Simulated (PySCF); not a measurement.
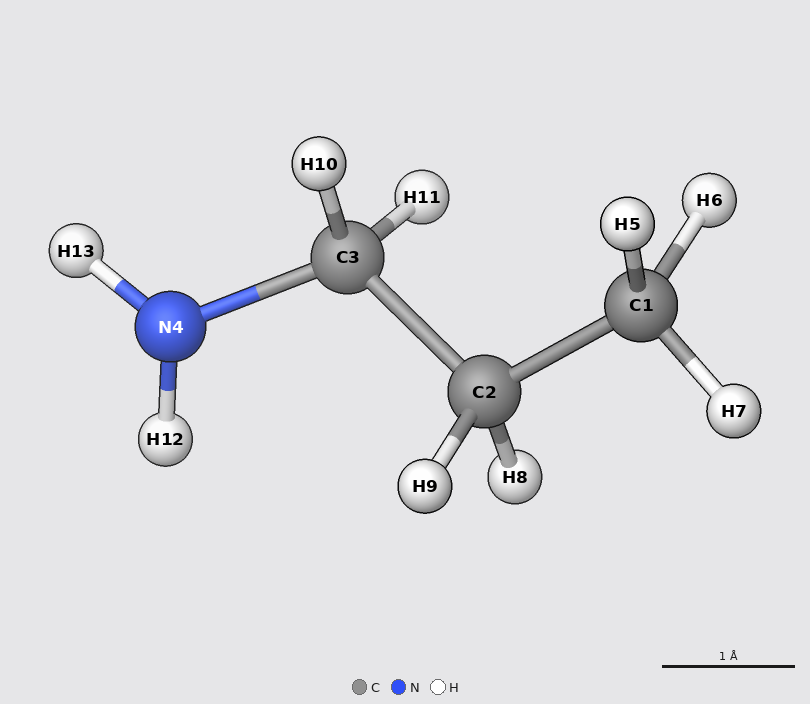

Orthographic view with a scale bar. Geometry: a frame of a GFN2-xTB molecular-dynamics simulation, not a minimum.

Write Cartesian coordinates in Å in the frame of the picture: x to the right, y up, z towards the viewer, origin at the mean of the atomic positions.

```xyz
13
C3H9N
C    1.58   0.09   0.72
C    0.39  -0.56   0.19
C   -0.65   0.46  -0.36
N   -2.00  -0.07  -0.53
H    1.47   0.71   1.63
H    2.09   0.89   0.03
H    2.28  -0.71   0.83
H    0.62  -1.21  -0.65
H   -0.07  -1.28   0.91
H   -0.87   1.17   0.41
H   -0.09   0.92  -1.17
H   -2.04  -0.92  -1.08
H   -2.71   0.51  -0.93
```

The PBE0/pcSseg-1 NMR shielding run behind this (13 atoms in its input) took 21 s (wall time) on one thread (processor not recorded).
